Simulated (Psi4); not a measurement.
# Excited-state calculation of SiHF3 (part 1 of 3)

SiHF3, SMILES F[SiH](F)F, computed with TDHF/jun-cc-pV(D+d)Z, UHF, sfX2C (Psi4 1.11).

The geometry comes from this level: PBE0-D4/def2-TZVP.

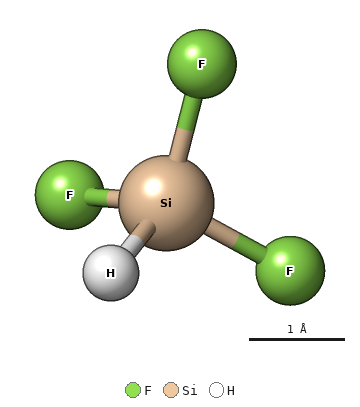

Figure 1. The structure (ball-and-stick view, seen at a tilt). Bond lengths as drawn: F–Si 1.57 Å and H–Si 1.46 Å.

Input file (f3hsi.dat)
```
memory 1600 mb

molecule {
  0 1
  F     -0.447100    -0.082200     1.491300
  Si     0.040700     0.001700    -0.001800
  F     -0.597100     1.281400    -0.657200
  F     -0.495900    -1.263300    -0.767200
  H      1.499400     0.062400    -0.065100
  symmetry c1
  no_reorient
  no_com
}

set globals {
  basis jun-cc-pV(D+d)Z
  reference uhf
  scf_type df
  tdscf_states 4
  tdscf_tda false
  puream true
  soscf true
  relativistic x2c
}

e, wfn = energy('td-scf', return_wfn=True)
print_variables()
```

Machine: 1 thread of AMD EPYC (Zen 3), 192 GiB of memory available, shared host.

Run as:
```bash
psi4 -n 1 f3hsi.dat f3hsi.out
```

Output
```
Psi4 1.11 release

Relativistic analytic gradients are not implemented yet, re-routing to finite differences.

   => Loading Basis Set <=

    Name: JUN-CC-PV(D+D)Z
    Role: ORBITAL
    Keyword: BASIS

         ---------------------------------------------------------
                                   SCF
                              UHF Reference
                        1 Threads,   1525 MiB Core
         ---------------------------------------------------------

  ==> Geometry <==

    Molecular point group: c1
    Full point group: C1

    Geometry (in Angstrom), charge = 0, multiplicity = 1:

       Center              X                  Y                   Z               Mass
    ------------   -----------------  -----------------  -----------------  -----------------
         F           -0.447100000000    -0.082200000000     1.491300000000    18.998403162730
         SI           0.040700000000     0.001700000000    -0.001800000000    27.976926534650
         F           -0.597100000000     1.281400000000    -0.657200000000    18.998403162730
         F           -0.495900000000    -1.263300000000    -0.767200000000    18.998403162730
         H            1.499400000000     0.062400000000    -0.065100000000     1.007825032230

  Running in c1 symmetry.

  Rotational constants: A =      0.21307  B =      0.21305  C =      0.13655 [cm^-1]
  Rotational constants: A =   6387.54285  B =   6387.21643  C =   4093.74178 [MHz]
  Nuclear repulsion =  188.407850402666924

  Charge       = 0
  Multiplicity = 1
  Electrons    = 42
  Nalpha       = 21
  Nbeta        = 21

  ==> Algorithm <==

  SCF Algorithm Type is DF.
  DIIS enabled.
  MOM disabled.
  Fractional occupation disabled.
  Guess Type is SAD.
  Energy threshold   = 1.00e-06
  Density threshold  = 1.00e-06
  Integral threshold = 1.00e-12

  ==> Primary Basis <==

  Basis Set: JUN-CC-PV(D+D)Z
    Blend: JUN-CC-PV(D+D)Z
    Number of shells: 38
    Number of basis functions: 86
    Number of Cartesian functions: 91
    Spherical Harmonics?: true
    Max angular momentum: 2

   => Loading Basis Set <=

    Name: (JUN-CC-PV(D+D)Z AUX)
    Role: JKFIT
    Keyword: DF_BASIS_SCF

   => Loading Basis Set <=

    Name: (JUN-CC-PV(D+D)Z AUX)
    Role: DECON
    Keyword: BASIS_RELATIVISTIC

  ==> Integral Setup <==

  DFHelper Memory: AOs need 0.023 GiB; user supplied 1.118 GiB.
  SCF_SUBTYPE=INCORE selected. In-core MEM_DF algorithm will be used.
  Using in-core AOs.

  ==> MemDFJK: Density-Fitted J/K Matrices <==

    J tasked:                   Yes
    K tasked:                   Yes
    wK tasked:                   No
    Memory [MiB]:              1144
    Algorithm:                 Core
    Schwarz Cutoff:           1E-12
    Mask sparsity (%):       0.0000
    Fitting Condition:        1E-10

   => Auxiliary Basis Set <=

  Basis Set: (JUN-CC-PV(D+D)Z AUX)
    Blend: JUN-CC-PVDZ-JKFIT
    Number of shells: 129
    Number of basis functions: 381
    Number of Cartesian functions: 438
    Spherical Harmonics?: true
    Max angular momentum: 3

 OEINTS: Using relativistic (X2C) overlap, kinetic, and potential integrals.
         ------------------------------------------------------------
         Spin-Free X2C Integrals at the One-Electron Level (SFX2C-1e)
         ------------------------------------------------------------

  ==> X2C Options <==

    Computational Basis: JUN-CC-PV(D+D)Z
    X2C Basis: (JUN-CC-PV(D+D)Z AUX)
    The X2C Hamiltonian will be computed in the X2C Basis

    Comparing only 86 out of 147 elements of H_Dirac

    The 1-norm of |H_X2C - H_Dirac| is: 104.781689813626

    WARNING: The X2C and Dirac Hamiltonians have substatially different eigenvalues!
             This is probably caused by the recontraction of the basis set.

  Minimum eigenvalue in the overlap matrix is 1.2619359549E-03.
  Reciprocal condition number of the overlap matrix is 2.0648001468E-04.
    Using symmetric orthogonalization.

  ==> Pre-Iterations <==

  SCF Guess: Superposition of Atomic Densities via on-the-fly atomic UHF (no occupation information).

   -------------------------
    Irrep   Nso     Nmo
   -------------------------
     A         86      86
   -------------------------
    Total      86      86
   -------------------------

  ==> Iterations <==

                           Total Energy        Delta E     RMS |[F,P]|

   @DF-UHF iter SAD:  -587.90058563485331   -5.87901e+02   0.00000e+00
   @DF-UHF iter   1:  -588.74361621545881   -8.43031e-01   5.77946e-03 ADIIS/DIIS
   @DF-UHF iter   2:  -588.80125471339522   -5.76385e-02   3.63646e-03 ADIIS/DIIS
   @DF-UHF iter   3:  -588.83058453420449   -2.93298e-02   2.38342e-04 SOSCF, nmicro=5
   @DF-UHF iter   4:  -588.83086181719852   -2.77283e-04   1.09684e-06 SOSCF, nmicro=5
   @DF-UHF iter   5:  -588.83086182449222   -7.29369e-09   8.52156e-09 SOSCF, nmicro=conv
  Energy and wave function converged.

  ==> Post-Iterations <==

   @Spin Contamination Metric:  -7.105427358E-15
   @S^2 Expected:                0.000000000E+00
   @S^2 Observed:               -7.105427358E-15
   @S   Expected:                0.000000000E+00
   @S   Observed:                0.000000000E+00

    Orbital Energies [Eh]
    ---------------------

    Alpha Occupied:

       1A    -69.122190     2A    -26.369613     3A    -26.369606
       4A    -26.369582     5A     -6.298949     6A     -4.385116
       7A     -4.385114     8A     -4.381645     9A     -1.664977
      10A     -1.635378    11A     -1.635343    12A     -0.847598
      13A     -0.762708    14A     -0.762695    15A     -0.745841
      16A     -0.710075    17A     -0.710074    18A     -0.682282
      19A     -0.682264    20A     -0.665944    21A     -0.570796

    Alpha Virtual:

      22A      0.056253    23A      0.056253    24A      0.056441
      25A      0.068880    26A      0.191498    27A      0.191504
      28A      0.224299    29A      0.252401    30A      0.252406
      31A      0.256798    32A      0.269789    33A      0.269791
      34A      0.287559    35A      0.334499    36A      0.334501
      37A      0.334985    38A      0.343476    39A      0.433530
      40A      0.502758    41A      0.502763    42A      0.578584
      43A      0.579269    44A      0.579274    45A      0.636131
      46A      0.636134    47A      0.668077    48A      0.862864
      49A      1.019559    50A      1.019634    51A      1.088974
      52A      1.580240    53A      1.580245    54A      1.699902
      55A      1.720791    56A      1.732126    57A      1.732141
      58A      1.778617    59A      1.778633    60A      1.839152
      61A      1.839158    62A      1.944159    63A      2.205043
      64A      2.625598    65A      2.625613    66A      2.726068
      67A      3.242920    68A      3.242926    69A      3.299137
      70A      3.338263    71A      3.338312    72A      3.891263
      73A      3.923193    74A      3.923209    75A      3.927622
      76A      3.936500    77A      3.936506    78A      3.949005
      79A      4.003128    80A      4.003136    81A      4.108919
      82A      4.223259    83A      4.223275    84A      4.273386
      85A      4.381037    86A      4.381119

    Beta Occupied:

       1A    -69.122190     2A    -26.369613     3A    -26.369606
       4A    -26.369582     5A     -6.298949     6A     -4.385116
       7A     -4.385114     8A     -4.381645     9A     -1.664977
      10A     -1.635378    11A     -1.635343    12A     -0.847598
      13A     -0.762708    14A     -0.762695    15A     -0.745841
      16A     -0.710075    17A     -0.710074    18A     -0.682282
      19A     -0.682264    20A     -0.665944    21A     -0.570796

    Beta Virtual:

      22A      0.056253    23A      0.056253    24A      0.056441
      25A      0.068880    26A      0.191498    27A      0.191504
      28A      0.224299    29A      0.252401    30A      0.252406
      31A      0.256798    32A      0.269789    33A      0.269791
      34A      0.287559    35A      0.334499    36A      0.334501
      37A      0.334985    38A      0.343476    39A      0.433530
      40A      0.502758    41A      0.502763    42A      0.578584
      43A      0.579269    44A      0.579274    45A      0.636131
      46A      0.636134    47A      0.668077    48A      0.862864
      49A      1.019559    50A      1.019634    51A      1.088974
      52A      1.580240    53A      1.580245    54A      1.699902
      55A      1.720791    56A      1.732126    57A      1.732141
      58A      1.778617    59A      1.778633    60A      1.839152
      61A      1.839158    62A      1.944159    63A      2.205043
      64A      2.625598    65A      2.625613    66A      2.726068
      67A      3.242920    68A      3.242926    69A      3.299137
      70A      3.338263    71A      3.338312    72A      3.891263
      73A      3.923193    74A      3.923209    75A      3.927622
      76A      3.936500    77A      3.936506    78A      3.949005
      79A      4.003128    80A      4.003136    81A      4.108919
      82A      4.223259    83A      4.223275    84A      4.273386
      85A      4.381037    86A      4.381119

    Final Occupation by Irrep:
              A
    DOCC [    21 ]
    SOCC [     0 ]
    NA   [    21 ]
    NB   [    21 ]

  @DF-UHF Final Energy:  -588.83086182449222

   => Energetics <=

    Nuclear Repulsion Energy =            188.4078504026669236
    One-Electron Energy =               -1194.9618410193013460
    Two-Electron Energy =                 417.7231287921422336
    Total Energy =                       -588.8308618244922172

  UHF NO Occupations:
  HONO-2 :   19  A 2.0000000
  HONO-1 :   20  A 2.0000000
  HONO-0 :   21  A 2.0000000
  LUNO+0 :   22  A 0.0000000
  LUNO+1 :   23  A 0.0000000
  LUNO+2 :   24  A 0.0000000
  LUNO+3 :   25  A 0.0000000

Computation Completed

Properties will be evaluated at   0.000000,   0.000000,   0.000000 [a0]

Properties computed using the SCF density matrix

 Multipole Moments:

 ------------------------------------------------------------------------------------
     Multipole            Electronic (a.u.)      Nuclear  (a.u.)        Total (a.u.)
 ------------------------------------------------------------------------------------

 L = 1.  Multiply by 2.5417464519 to convert [e a0] to [Debye]
 Dipole X            :         22.9850025          -22.2830836            0.7019190
 Dipole Y            :          0.9565303           -0.9272886            0.0292417
 Dipole Z            :         -0.9978790            0.9671618           -0.0307172
 Magnitude           :                                                    0.7031990

 ------------------------------------------------------------------------------------

	total time  =          2 seconds =       0.03 minutes

******************************************************************************************
**********                               WARNING                                **********
**********       The names of excited state variables changed between 1.5       **********
**********     and 1.6. For a quick solution, remove the symmetry specifier     **********
**********   from the variable name. For full details, see 'Notes on Psivars'   **********
**********                        in the documentation.                         **********
******************************************************************************************

         ---------------------------------------------------------
                         TDSCF excitation energies
         ---------------------------------------------------------

  ==> Options <==

     Residual threshold  : 1.0000e-04
     Initial guess       : denominators
     Reference           : UHF
     Solver type         : RPA (Hamiltonian)

  ==> Requested Excitations <==

      4 singlet states with A symmetry

  ==> Seeking the lowest 4 singlet states with A symmetry

                        Generalized Hamiltonian Solver

  ==> Options <==

    Max number of iterations        = 60
    Eigenvector tolerance           = 1.0000e-04
    Max number of expansion vectors = 800

  => Iterations <=
                              Max[D[value]]     Max[|R|]   # vectors
  HamiltonianSolver iter   1:   4.77626e-01  1.51346e-01     16
  HamiltonianSolver iter   2:   7.04659e-02  1.62621e-01     24
  HamiltonianSolver iter   3:   2.76745e-02  1.99510e-01     32
  HamiltonianSolver iter   4:   1.31646e-02  6.97709e-02     40
  HamiltonianSolver iter   5:   1.81618e-03  3.64621e-02     48
  HamiltonianSolver iter   6:   2.72224e-04  1.24147e-02     56
  HamiltonianSolver iter   7:   3.38167e-05  5.87703e-03     64
  HamiltonianSolver iter   8:   7.86254e-06  2.19791e-03     72
  HamiltonianSolver iter   9:   8.27657e-07  8.30405e-04     80
  HamiltonianSolver iter  10:   7.56231e-08  2.29646e-04     88
  HamiltonianSolver iter  11:   4.53062e-09  7.15214e-05     90      Converged

******************************************************************************************
**********                               WARNING                                **********
**********  Length-gauge rotatory strengths are **NOT** gauge-origin invariant  **********
******************************************************************************************
```

Cost: the Psi4 run behind this (5 atoms in its input) took 9.9 s on one thread of AMD EPYC 7R43 (Zen 3). The machine was shared, so the time is rough.
